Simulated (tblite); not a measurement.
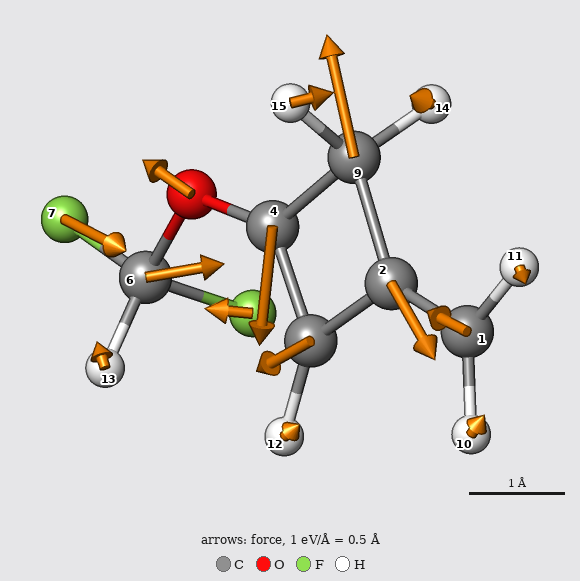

Starting geometry of C6H6F2O with the computed forces as orange arrows. The picture is a ball-and-stick view, seen from a free direction.

Method: GFN2-xTB geometry optimisation, gas phase in tblite 0.8.0. 

Is this structure relaxed? If not, where do the atoms go?

Answer. It isn't relaxed: the largest force vector, on C atoms, is 2.68 eV/Å. The final displacements follow the starting forces only in part (cosine between the two patterns 0.30). The atom that moves furthest after the best rigid fit is an H atom (0.29 Å). Largest moves by element: H 0.29 Å, F 0.27 Å, O 0.25 Å, C 0.19 Å. Among the contacts that change: C–C 1.474 → 1.530 Å, C–O 1.403 → 1.354 Å, C–F 1.387 → 1.338 Å, C–F 1.395 → 1.355 Å. Among the angles between lasting bonds that change: C–O–C 125.7° → 116.2°, O–C–C 136.4° → 127.5°, C–C–H 107.7° → 115.7°. Over 61 geometry steps the energy falls by 0.648 eV. The run took 0.56 s on 1 thread of Arm Neoverse N1, on a shared host.
